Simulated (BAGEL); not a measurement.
# CH4N2OSi (SMILES N#C[SiH](N)O): RI-MP2/def2-SVP (density fitting with qzvpp-jkfit)

Aim: the energy change on altering one bond length of CH4N2OSi at RI-MP2/def2-SVP (density fitting with qzvpp-jkfit), from 2 runs. 

The results are computed with BAGEL 1.2.2.

1 further run of the same task is left out (set aside as unsound or not needed).

## Step 1: The system as given

CH4N2OSi: 9 atoms, total charge 0, spin state singlet. As SMILES, `N#C[SiH](N)O`. The shape is that of a GFN2-xTB optimisation. This is one conformer, not always the lowest.

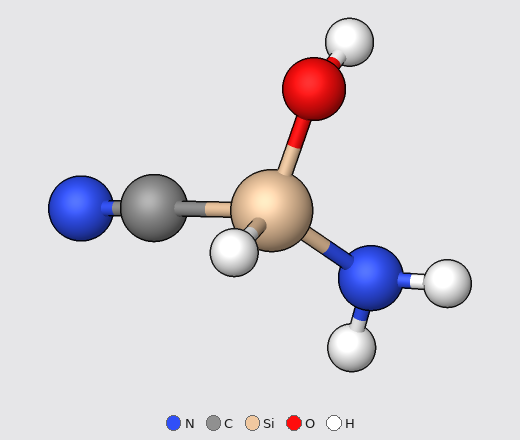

Viewed from a chosen angle; nitrogen blue, carbon grey, silicon light orange, oxygen red, hydrogen white.

## Step 2: A single-point energy at RI-MP2/def2-SVP (density fitting with qzvpp-jkfit)

input.json

```json
{ "bagel" : [

{
  "title" : "molecule",
  "basis" : "svp",
  "df_basis" : "qzvpp-jkfit",
  "angstrom" : true,
  "geometry" : [
    { "atom" : "N", "xyz" : [    2.191590,   -0.756900,    1.703920 ] },
    { "atom" : "C", "xyz" : [    1.414690,   -0.293930,    1.001880 ] },
    { "atom" : "Si", "xyz" : [    0.178550,    0.466290,   -0.184220 ] },
    { "atom" : "N", "xyz" : [   -0.674080,   -0.919520,   -0.747790 ] },
    { "atom" : "O", "xyz" : [   -0.843070,    1.486960,    0.546370 ] },
    { "atom" : "H", "xyz" : [    0.874860,    1.350260,   -1.109270 ] },
    { "atom" : "H", "xyz" : [   -1.483110,   -0.788360,   -1.333970 ] },
    { "atom" : "H", "xyz" : [   -0.160330,   -1.732160,   -1.046420 ] },
    { "atom" : "H", "xyz" : [   -1.499100,    1.187360,    1.169510 ] }
  ]
},
{
  "title" : "hf"
},
{
  "title" : "mp2",
  "ncore" : 9
}

]}
```

Started as:

```sh
$ BAGEL_NUM_THREADS=1 BAGEL input.json > input.out
```

What it wrote:

```text
* using 1 threads per process

  ===============================================================
  ===============================================================

  *** Geometry ***

  { "atom" : "N", "xyz" : [      4.141505,     -1.430334,      3.219942 ] },
  { "atom" : "C", "xyz" : [      2.673377,     -0.555447,      1.893279 ] },
  { "atom" : "Si", "xyz" : [      0.337411,      0.881160,     -0.348125 ] },
  { "atom" : "N", "xyz" : [     -1.273827,     -1.737641,     -1.413118 ] },
  { "atom" : "O", "xyz" : [     -1.593171,      2.809947,      1.032490 ] },
  { "atom" : "H", "xyz" : [      1.653246,      2.551622,     -2.096216 ] },
  { "atom" : "H", "xyz" : [     -2.802672,     -1.489784,     -2.520838 ] },
  { "atom" : "H", "xyz" : [     -0.302980,     -3.273308,     -1.977447 ] },
  { "atom" : "H", "xyz" : [     -2.832888,      2.243785,      2.210054 ] },

  Number of auxiliary basis functions:      506

  Since a DF basis is specified, we compute 2- and 3-index integrals:
    o Being stored without compression. Storage requirement is 0.036 GB

  Number of basis functions:       94
  Number of electrons      :       46

    * METHOD: MOLECULE                             0.23

  *** RHF ***

  === Nuclear Repulsion ===
   210.9964991166

      * DIIS with orbital gradients will be used.

  === RHF iteration (svp) ===
      0       -512.38772826          0.02219271           0.07
      1       -512.56818233          0.01595391           0.07
      2       -512.70333523          0.00228320           0.07
      3       -512.70628996          0.00114605           0.07
      4       -512.70712335          0.00013621           0.07
      5       -512.70714059          0.00005140           0.07
      6       -512.70714305          0.00001914           0.07
      7       -512.70714351          0.00000763           0.08
      8       -512.70714358          0.00000353           0.07
      9       -512.70714360          0.00000244           0.07
     10       -512.70714361          0.00000140           0.07
     11       -512.70714361          0.00000050           0.07
     12       -512.70714361          0.00000024           0.07
     13       -512.70714361          0.00000008           0.07
     14       -512.70714361          0.00000004           0.07
     15       -512.70714361          0.00000002           0.07
     16       -512.70714361          0.00000001           0.07
     17       -512.70714361          0.00000001           0.07
    * SCF iteration converged.

    * Permanent dipole moment:
           (    1.296520,     0.117968,     1.073751) a.u.

    * METHOD: HF                                   1.40

  *** RHF ***

  === Nuclear Repulsion ===
   210.9964991166

      * DIIS with orbital gradients will be used.

  === RHF iteration (svp) ===
      0       -512.70714361          0.00000000           0.07
    * SCF iteration converged.

    * Permanent dipole moment:
           (    1.296520,     0.117968,     1.073751) a.u.

  === DF-MP2 calculation ===

    * freezing 9 orbitals
    * 3-index integral transformation done
    * assembly done

      MP2 correlation energy:   -0.7222718093      0.05

      MP2 total energy:       -513.4294154195

    * METHOD: MP2                                  0.20

  ===============================================================
```

Wall time 2.1 s (1 thread of Arm Neoverse V2, shared host); peak memory 0.14 GiB.

## Step 3: The distorted shape, same level

input.json

```json
{ "bagel": [

{
  "title": "molecule",
  "basis": "svp",
  "df_basis": "qzvpp-jkfit",
  "angstrom": "true",
  "geometry": [
    { "atom": "N", "xyz": [       3.180470,      -1.365056,       2.652769 ] },
    { "atom": "C", "xyz": [       2.403570,      -0.902086,       1.950729 ] },
    { "atom": "Si", "xyz": [       0.178550,       0.466290,      -0.184220 ] },
    { "atom": "N", "xyz": [      -0.674080,      -0.919520,      -0.747790 ] },
    { "atom": "O", "xyz": [      -0.843070,       1.486960,       0.546370 ] },
    { "atom": "H", "xyz": [       0.874860,       1.350260,      -1.109270 ] },
    { "atom": "H", "xyz": [      -1.483110,      -0.788360,      -1.333970 ] },
    { "atom": "H", "xyz": [      -0.160330,      -1.732160,      -1.046420 ] },
    { "atom": "H", "xyz": [      -1.499100,       1.187360,       1.169510 ] }
  ]
},

{
  "title": "hf"
},

{
  "title": "mp2",
  "ncore": 9
}

]}
```

Started as:

```sh
$ BAGEL_NUM_THREADS=1 BAGEL input.json > input.out
```

What it wrote:

```text
* using 1 threads per process

  ===============================================================
  ===============================================================

  *** Geometry ***

  { "atom" : "N", "xyz" : [      6.010217,     -2.579582,      5.013007 ] },
  { "atom" : "C", "xyz" : [      4.542089,     -1.704695,      3.686344 ] },
  { "atom" : "Si", "xyz" : [      0.337411,      0.881160,     -0.348125 ] },
  { "atom" : "N", "xyz" : [     -1.273827,     -1.737641,     -1.413118 ] },
  { "atom" : "O", "xyz" : [     -1.593171,      2.809947,      1.032490 ] },
  { "atom" : "H", "xyz" : [      1.653246,      2.551622,     -2.096216 ] },
  { "atom" : "H", "xyz" : [     -2.802672,     -1.489784,     -2.520838 ] },
  { "atom" : "H", "xyz" : [     -0.302980,     -3.273308,     -1.977447 ] },
  { "atom" : "H", "xyz" : [     -2.832888,      2.243785,      2.210054 ] },

  Number of auxiliary basis functions:      506

  Since a DF basis is specified, we compute 2- and 3-index integrals:
    o Being stored without compression. Storage requirement is 0.036 GB

  Number of basis functions:       94
  Number of electrons      :       46

    * METHOD: MOLECULE                             0.22

  *** RHF ***

  === Nuclear Repulsion ===
   183.5717133858

      * DIIS with orbital gradients will be used.

  === RHF iteration (svp) ===
      0       -512.16577945          0.02246287           0.07
      1       -512.37429064          0.01675872           0.07
      2       -512.53897059          0.00261920           0.07
      3       -512.54388856          0.00122294           0.07
      4       -512.54536012          0.00023259           0.07
      5       -512.54543852          0.00008473           0.07
      6       -512.54544900          0.00003561           0.07
      7       -512.54545094          0.00000848           0.08
      8       -512.54545106          0.00000468           0.07
      9       -512.54545109          0.00000201           0.07
     10       -512.54545109          0.00000097           0.07
     11       -512.54545109          0.00000037           0.07
     12       -512.54545109          0.00000016           0.07
     13       -512.54545109          0.00000007           0.07
     14       -512.54545109          0.00000003           0.07
     15       -512.54545109          0.00000002           0.07
     16       -512.54545109          0.00000001           0.07
    * SCF iteration converged.

    * Permanent dipole moment:
           (    3.556555,    -1.194953,     3.242533) a.u.

    * METHOD: HF                                   1.33

  *** RHF ***

  === Nuclear Repulsion ===
   183.5717133858

      * DIIS with orbital gradients will be used.

  === RHF iteration (svp) ===
      0       -512.54545109          0.00000001           0.07
    * SCF iteration converged.

    * Permanent dipole moment:
           (    3.556555,    -1.194953,     3.242533) a.u.

  === DF-MP2 calculation ===

    * freezing 9 orbitals
    * 3-index integral transformation done
    * assembly done

      MP2 correlation energy:   -0.7268379669      0.05

      MP2 total energy:       -513.2722890593

    * METHOD: MP2                                  0.20

  ===============================================================
```

It took 2 s on 1 thread of Arm Neoverse V2, shared host; peak memory 0.14 GiB.

## Step 4: Summary of results

At RI-MP2/def2-SVP (density fitting with qzvpp-jkfit), 9 core orbitals frozen:

```
                                                          quantity          value
                                         first shape: total energy  -513.42942 Eh
          first shape: correlation energy (9 core orbitals frozen)     -722.3 mEh
                                     distorted shape: total energy  -513.27229 Eh
      distorted shape: correlation energy (9 core orbitals frozen)     -726.8 mEh
energy change with the C2–Si3 bond stretched from 1.874 to 3.374 Å       4.276 eV
```

One bond (distorted shape) is far stretched, which a spin-restricted single reference describes badly; perturbation theory on it can break down and give far too much correlation. With the C2–Si3 bond stretched from 1.874 to 3.374 Å the energy rises by 4.28 eV (413 kJ/mol). The first shape isn't relaxed at this level, so the change isn't measured from a minimum. A restricted reference can't describe the breaking bond well at this length.
